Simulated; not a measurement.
**AlPt: single-point calculation**

System: AlPt (slab, 2 atoms in the cell).
Method: DFT, PBE, plane waves, PAW, no spin polarisation.

Figures and captions count atoms from 1; the log counts them from 0 in places.

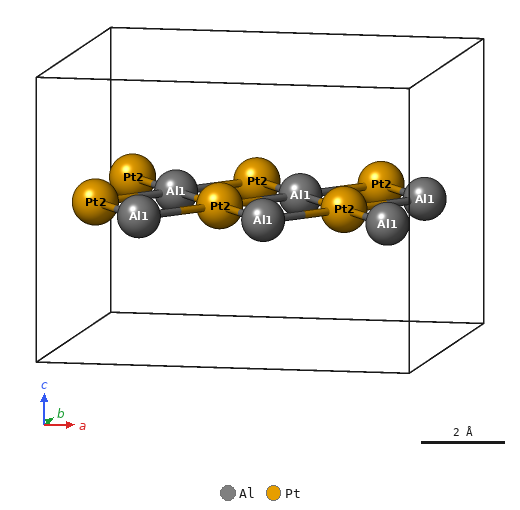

The structure (ball-and-stick view of the 3 × 2 repeat of the cell, with the vacuum cut short, seen slightly off an axis; atoms are numbered from 1 in the order of the input). Near neighbours in the crystal (not all of them lie inside the picture): Al has 4 Pt at 2.68 Å; Pt has 4 Al at 2.68 Å.

The input:
```yaml
crystal:
  lattice:
    - [3.0903071522, 0.0, 0.0]
    - [0.0, 4.3703542865, 0.0]
    - [0.0, 0.0, 16.0]
  atoms:
    - { symbol: Al, position: [0.75, 0.25, 0.5] }
    - { symbol: Pt, position: [0.25, 0.75, 0.5] }
kpoints:
  mp_grid: { grid: [12, 8, 1] }
scf:
  occupations: { method: fermi_dirac, width: 0.05 }
hamiltonian:
  xc: pbe
  pseudopotentials: { kind: paw }
output:
  forces: true
  stress: true
  eigenvalues: true
  populations: true
  write_density: true
  write_potential: true
  elf: true
  volumetric_format: npy
efield:
  axis: 3
  amplitude: 0
  dipole_correction: true
accuracy: low
```

Hardware: 1 thread of Intel Xeon (Granite Rapids), 32 GiB of memory available, shared host.

Launch command:
```bash
dft run input.yaml --threads 1 --pin off --max-ram 3584MiB --backend cpu --events-out ev --progress --plain --runs-dir out
```

What the program printed:
```
Engine: dft, x86_64-unknown-linux-gnu
Pseudopotentials: kind: paw
Pseudopotential: Al, paw, valence charge 3, recommended cutoff 420 eV (normal), Al.paw
Pseudopotential: Pt, paw, valence charge 18, recommended cutoff 420 eV (normal), Pt.paw
Functional definition: PBE
  parameter kappa = 0.804
  parameter beta = 0.06672455060314922
  exchange = pbe_x(kappa = kappa, mu = beta*pi^2/3)
  correlation = pbe_c(beta = beta)
Crystal: 2 atoms, lattice volume = 216.092 Å³
Basis set: ecut = 420 eV, 4197 PW (Γ), exchange–correlation on 48×60×216 points (8 copies of the dense FFT grid, shifted against one another)
Bands: 15, of which v1, the nominal top of the filled ones, is band 11 counted from 1 (10 counted from 0)
Symmetry: 4 space group operations
k-points: 35 of 96
Non-local potential: Al, projectors of the file, l = 0: 2, l = 1: 2, l = 2: 1
Non-local potential: Pt, projectors of the file, l = 0: 3, l = 1: 2, l = 2: 2, l = 3: 1
PAW form: soft (Blöchl's): semilocal exchange-correlation on the pseudo side does not see the compensation charge
PAW one-centre angular grid: Al, 110 points (default); XC on 64 Gauss nodes
PAW one-centre angular grid: Pt, 590 points (default); XC on 64 Gauss nodes
Initial density: superposition of atomic densities (neutral atoms: chi_scale 0, normalization atom), corrected by the library's trained network
Initial wavefunctions: pseudopotential atomic-orbital guess
Functional: x = pbe(κ = 0.804, μ = 0.2195149727645171), c = pbe(β = 0.06672455060314922)
SCF iter   1: F=—  HF=-13060.378321 eV  |F-HF|=—  |Δ(HF+E_count)|=         —  Δρ=1.66e-3  dr2=7.47e-3  ethr=1.77e-3  p=0.000 e·Å  D=6.56e-14 V/Å  ΔV_dip=-0.00 eV  dr2_dipole=1.16e-10  V_vac-E_F(+/−)=4.85/4.85 eV  ⟨swp⟩=8.0  Hψ=3388  notcnv=0
efield: sawtooth ramp at fractional position 0.9500 (placed from the atoms, in the widest stretch of the axis that holds none; the zero of the levels goes with the place), width 0.1000; the density the first Hamiltonian is built on has a dipole p = 0.000 e·Å; the dipole correction subtracts the counter field D = 6.56e-14 V/Å, which shifts the + side's vacuum level by -0.00 eV against the − side's; the planar-averaged density in the ramp window peaks in size at 1.6e-5 e/Å³
preconditioner: auto → LDOS  [insulator: Δε(μ)=0.238 eV  Ē_g=6.492 eV  σ=0.050 eV  W_gap=0.55  n_scr=18 (ndim 8)  ℏωp=9.1 eV  f_vac=0.712  D(μ)=0.61/eV (n_scr^D=2)  ε∞_Penn≈3.0  β→1.0]
SCF iter   2: F=—  HF=-13060.380079 eV  |F-HF|=—  |Δ(HF+E_count)|=   1.76e-3  Δρ=8.04e-4  dr2=1.73e-3  ethr=3.56e-5  p=0.000 e·Å  D=3.38e-6 V/Å  ΔV_dip=-0.00 eV  dr2_dipole=6.61e-10  V_vac-E_F(+/−)=4.82/4.82 eV  ⟨swp⟩=2.6  Hψ=1225  notcnv=0  defer=3
SCF iter   3: F=—  HF=-13060.380779 eV  |F-HF|=—  |Δ(HF+E_count)|=   7.00e-4  Δρ=1.11e-3  dr2=4.30e-3  ethr=8.26e-6  p=-0.000 e·Å  D=-2.99e-6 V/Å  ΔV_dip=0.00 eV  dr2_dipole=5.63e-10  V_vac-E_F(+/−)=4.83/4.83 eV  ⟨swp⟩=2.0  Hψ=963  notcnv=0  defer=3  recentre
SCF iter   4: F=—  HF=-13060.379987 eV  |F-HF|=—  |Δ(HF+E_count)|=   7.92e-4  Δρ=9.02e-5  dr2=1.69e-5  ethr=8.26e-6  p=-0.000 e·Å  D=-4.53e-7 V/Å  ΔV_dip=0.00 eV  dr2_dipole=1.14e-11  V_vac-E_F(+/−)=4.82/4.82 eV  ⟨swp⟩=2.1  Hψ=828  notcnv=0  defer=3
SCF iter   5: F=—  HF=-13060.380054 eV  |F-HF|=—  |Δ(HF+E_count)|=   6.66e-5  Δρ=1.71e-5  dr2=5.81e-7  ethr=8.05e-8  p=0.000 e·Å  D=9.64e-7 V/Å  ΔV_dip=-0.00 eV  dr2_dipole=6.35e-11  V_vac-E_F(+/−)=4.81/4.81 eV  ⟨swp⟩=2.3  Hψ=927  notcnv=0  defer=3
SCF iter   6: F=-13060.380054 eV  HF=-13060.380054 eV  |F-HF|=7.77e-8  |Δ(HF+E_count)|=   7.34e-7  Δρ=3.80e-6  dr2=2.57e-8  ethr=4.76e-10  p=-0.000 e·Å  D=-9.23e-7 V/Å  ΔV_dip=0.00 eV  dr2_dipole=5.82e-11  V_vac-E_F(+/−)=4.81/4.81 eV  ⟨swp⟩=14.0  Hψ=4340  notcnv=0
SCF 1 converged in 6 iterations: F = -13060.380054 eV  dr2 = 2.57e-8
  greatest PAW one-centre occupation: 1.000 electrons in one spin orbital (limit 2), on the Pt atom at site 1 (counted from 0), in its partial waves of l = 0
```

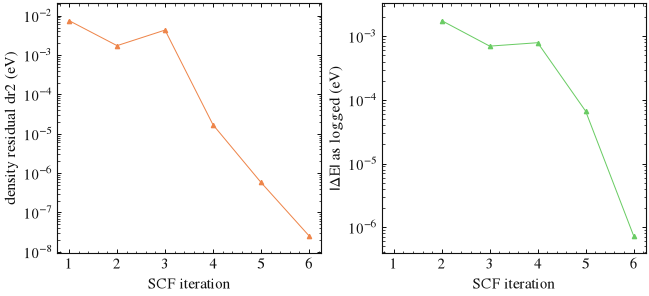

Convergence of the self-consistent field: density residual dr2 and size of the energy change against the SCF iteration. The residual comes down, with one marked jump up, by a factor of about 2.5, at step 3.

```
WARN: The input density's exchange-correlation potential varies sharply where the density is thin. Do not read a vacuum level from v_tot or v_xc, or from such a field of the output density. On a cell that repeats whose density bears no net charge and no dipole along the vacuum's axis use v_es (v_loc + v_h of the components); under efield.dipole_correction with no amplitude use v_es + v_field, which holds any external_charges[].barrier, or the levels of the report's work_function block, which leave it out; under a non-zero efield.amplitude the vacuum is tilted and has no level; on a cell that repeats and bears such a dipole with no correction it is tilted too, and efield.dipole_correction with no amplitude gives each side of its ramp a level where efield: is served; in a cell that repeats whose density bears a net charge (total_charge, or a fill off its count) it is curved and has none; of a slab under crystal.periodic whose density bears no net charge use v_es, which has a level on each side, short of where the two are joined; of another it falls or rises all the way out and has none; of a slab beside external_charges read slab_vacuum_level instead, which it has where they leave it neutral. The grid or the basis barely resolves most such structure, and the values can differ between equally converged runs; as a rule a tighter scf.convergence.dr2_threshold does not remove it. Where the density itself ripples (under the LDA too) a higher basis.ecutwfc lessens it. The files hold the spikes' plane waves up to the density's cutoff. Files: v_tot and the like, and their columns of v_z.tsv (output.write_potential); v_xc and the like, and their columns of v_comp_z.tsv (output.write_potential_components); where files of the output density stand in their place, no point of their own thin density is over the threshold below, and this is of outcome.potential() and, of a run that writes arrays (npy), the arrays of these names. Measured: with its Gaussian average of σ = 0.25 Å subtracted twice, the exchange-correlation potential is over 0.1 eV at 140 of the grid points where the equally averaged density (valence and model cores) is under 1e-3 e/Å³, and 0.144 eV at the most among them, at an averaged density of 7.9e-7 e/Å³. See output.write_potential in the manual, Limitations
SCF converged after 6 iterations
Free energy (F): -13060.380054 eV
Harris-Foulkes:  -13060.380054 eV  (|F-HF|=7.77e-8)
Internal energy: -13060.375008 eV  (E = F + TS)
E sigma→0 (E₀):  -13060.377531 eV
Entropy (-TS):   -0.005047 eV (-2.523 meV/atom)
Fermi energy:    -1.891474 eV
Dipole field:    D = 0.000009 V/Å  (p = 0.000011 e·Å, saw-weighted, corrected)
Work function:   Φ+ = 4.8085 eV   Φ− = 4.8086 eV
Levels:          The Fermi level and band energies are counted from a zero that moves with the ramp; work functions are not
--- Per-component energies (eV) ---
  E_band       = -578.202541
  E_kinetic    = 654.561844
  E_local      = -8754.648397  (includes V_loc(G=0)·N_el)
  E_nonlocal   = 210.184550
  E_hartree    = 3965.394907
  E_xc         = -297.709669
  E_vxc        = -326.457006  (∫ρ·V_xc dr)
  E_paw        = -9921.259573  (= ΣΔE_a)
  E_vpaw       = -292.635300  (= ΣTr[D̂ρ^β])
  E_aug_tail   = 0.000198  (compensation charges beyond the density's cutoff)
  E_efield     = 0.000000  (sawtooth field / dipole correction)
  E_vefield    = 0.000000  (∫n·V_field dr)
  E_ewald      = 1083.101133
  E_smearing   = -0.005047  (= −TS)
  E_closure    = -0.000000  (closes the sum)
  Σ components = -13060.380054   (vs F -13060.380054, Δ=0.00e0)
--- Forces (eV/Å), atoms counted from 1 ---
  atom   1  Al     0.00000000     0.00000000    -0.00000570
  atom   2  Pt     0.00000000     0.00000000     0.00000946
  max |Σ_I F_I| component: 3.76e-6 eV/Å
--- Stress (GPa, compression-positive) ---
       -4.954398       0.000000       0.000000
        0.000000      -5.322522       0.000000
        0.000000       0.000000       0.000270
  P = ⅓ Tr σ = -3.4256 GPa (-34.256 kbar)
--- Band table (eV; the first three rows and the last of 35) ---
  k-point 0: bands = ["-99.2942", "-53.7382", "-53.6287", "-53.1585", "-9.2144", "-5.4912", "-3.8271", "-3.7226", "-3.4355", "-2.7784", "-2.1388", "-1.0091", "2.2335", "2.4954", "3.0337"]
  k-point 1: bands = ["-99.2942", "-53.7383", "-53.6287", "-53.1585", "-9.0623", "-5.5090", "-3.9727", "-3.7443", "-3.4330", "-2.7760", "-1.8580", "-1.8518", "2.4545", "3.1527", "3.3586"]
  k-point 2: bands = ["-99.2942", "-53.7386", "-53.6287", "-53.1584", "-8.6132", "-5.6215", "-4.2301", "-3.7957", "-3.5492", "-3.0798", "-2.7703", "-1.1683", "2.7815", "3.2431", "3.7307"]
  k-point 34: bands = ["-99.2921", "-53.7323", "-53.7007", "-53.1525", "-6.8370", "-4.2324", "-4.1723", "-3.7542", "-3.1013", "-2.8622", "-1.7636", "0.0018", "0.2531", "1.8010", "4.9132"]
--- Löwdin populations: 2 sites ---
  site symbol       q [e]
     0     Al      2.9623
     1     Pt     17.9289
  spilling = 0.005181 (of n_electrons = 21.000000)
```

File populations.tsv:
```
# site	symbol	l	j	q
# orbitals = lowdin
# n_electrons = 21.000000
# spilling = 0.005181
0	Al	0_3S	-	1.214447
0	Al	1_3P	-	1.747895
1	Pt	0_5S	-	1.964277
1	Pt	0_6S	-	0.795025
1	Pt	1_5P	-	5.986813
1	Pt	2_5D	-	9.182745
```

File rho_z.tsv:
```
# z_ang	rho[e/angstrom^3]
# format = dft-planar-average/11
# lattice	3.090307152	0.000000000	0.000000000
# lattice	0.000000000	4.370354286	0.000000000
# lattice	0.000000000	0.000000000	16.000000000
# sites	2
# site	13	2.317730364	1.092588572	8.000000000
# site	78	0.772576788	3.277765715	8.000000000
0.000000	1.302151e-6
0.148148	-1.299806e-6
0.296296	1.286649e-6
0.444444	-1.295840e-6
0.592593	1.297329e-6
0.740741	-1.282008e-6
0.888889	1.281055e-6
1.037037	-1.263471e-6
1.185185	1.297251e-6
1.333333	-1.217802e-6
1.481481	1.303348e-6
1.629630	-1.148480e-6
1.777778	1.374907e-6
1.925926	-9.922776e-7
2.074074	1.510849e-6
2.222222	-7.134061e-7
2.370370	1.863386e-6
2.518519	-1.048038e-7
2.666667	2.617224e-6
2.814815	1.100329e-6
2.962963	4.293702e-6
3.111111	3.728386e-6
3.259259	7.963139e-6
3.407407	9.273702e-6
3.555556	1.603817e-5
3.703704	2.155088e-5
3.851852	3.396739e-5
4.000000	4.837014e-5
4.148148	7.375512e-5
4.296296	1.083382e-4
4.444444	1.628048e-4
4.592593	2.415319e-4
4.740741	3.618578e-4
4.888889	5.408320e-4
5.037037	8.092352e-4
5.185185	1.211416e-3
5.333333	1.815832e-3
5.481481	2.727226e-3
5.629630	4.093533e-3
5.777778	6.154943e-3
5.925926	9.255121e-3
6.074074	1.392003e-2
6.222222	2.087720e-2
6.370370	3.124383e-2
6.518519	4.656623e-2
6.666667	6.911100e-2
6.814815	1.023902e-1
6.962963	1.524700e-1
7.111111	2.303988e-1
7.259259	3.597045e-1
7.407407	5.556948e-1
7.555556	7.964114e-1
7.703704	1.027403e0
7.851852	1.189965e0
8.000000	1.247810e0
8.148148	1.189965e0
8.296296	1.027404e0
8.444444	7.964117e-1
8.592593	5.556951e-1
8.740741	3.597048e-1
8.888889	2.303991e-1
9.037037	1.524701e-1
9.185185	1.023903e-1
9.333333	6.911100e-2
9.481481	4.656619e-2
9.629630	3.124378e-2
9.777778	2.087716e-2
9.925926	1.392001e-2
10.074074	9.255093e-3
10.222222	6.154917e-3
10.370370	4.093514e-3
10.518519	2.727211e-3
10.666667	1.815820e-3
10.814815	1.211405e-3
10.962963	8.092276e-4
11.111111	5.408270e-4
11.259259	3.618534e-4
11.407407	2.415280e-4
11.555556	1.628022e-4
11.703704	1.083368e-4
11.851852	7.375365e-5
12.000000	4.836857e-5
12.148148	3.396654e-5
12.296296	2.155062e-5
12.444444	1.603768e-5
12.592593	9.272979e-6
12.740741	7.962850e-6
12.888889	3.728478e-6
13.037037	4.293541e-6
13.185185	1.099929e-6
13.333333	2.617138e-6
13.481481	-1.046032e-7
13.629630	1.863343e-6
13.777778	-7.136819e-7
13.925926	1.510828e-6
14.074074	-9.920598e-7
14.222222	1.374898e-6
14.370370	-1.148707e-6
14.518519	1.303344e-6
14.666667	-1.217591e-6
14.814815	1.297249e-6
14.962963	-1.263678e-6
15.111111	1.281054e-6
15.259259	-1.281806e-6
15.407407	1.297329e-6
15.555556	-1.296039e-6
15.703704	1.286650e-6
15.851852	-1.299608e-6
```

Key numbers:

```tsv
quantity	value
outcome	converged
electrons treated	21
free energy	−13060.3801 eV
Fermi energy	−1.891 eV
largest force (length of the vector)	under 0.001 eV/Å
wall time	6 s
peak memory	0.47 GiB
```

Notes:

Settings chosen away from the usual ones: accuracy = "low". These settings are looser than, or depart from, a standard set-up, so the numbers are not reference values for this system. The program warns: the exchange-correlation potential is rough where the density is thin. The input asks for low accuracy. Spin–orbit coupling is left out, which matters for Pt.
